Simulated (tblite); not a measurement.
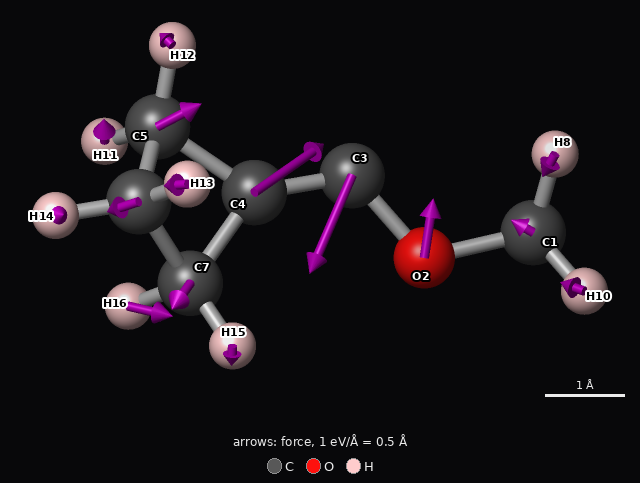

Starting geometry of C6H9O (multiplicity 2) with the computed forces as purple arrows. The picture is a ball-and-stick view, seen at a tilt.

These are results of tblite 0.8.0, GFN2-xTB geometry optimisation, gas phase, not measurements. 

**Is this structure relaxed? If not, where do the atoms go?**

It isn't relaxed: the largest force vector, on a C atom, is 2.99 eV/Å. The final displacements have little in common with the starting forces (cosine between the two patterns 0.22). The energy falls by 22.6 kcal/mol in 144 geometry steps. The largest move after the best rigid fit is that of an H atom, 1.17 Å. By element the largest moves are H 1.17 Å, O 0.53 Å, C 0.51 Å. Among the contacts that change: C–O 1.397 → 1.337 Å, C–C 1.336 → 1.296 Å, C–C 1.499 → 1.538 Å, C–H 1.126 → 1.089 Å. Among the angles between lasting bonds that change: O–C–C 121.0° → 135.5°, C–C–H 106.0° → 115.6°, H–C–H 117.2° → 109.2°. Among other motions, torsion angles change about C–O by about 35°, C–O by about 30°.

Cost: the GFN2-xTB geometry optimisation behind this (16 atoms in its input) took 0.63 s (wall time) on one thread of Arm Neoverse V2, with a peak memory of 0.18 GiB. The host was shared with other jobs, which can slow a run.
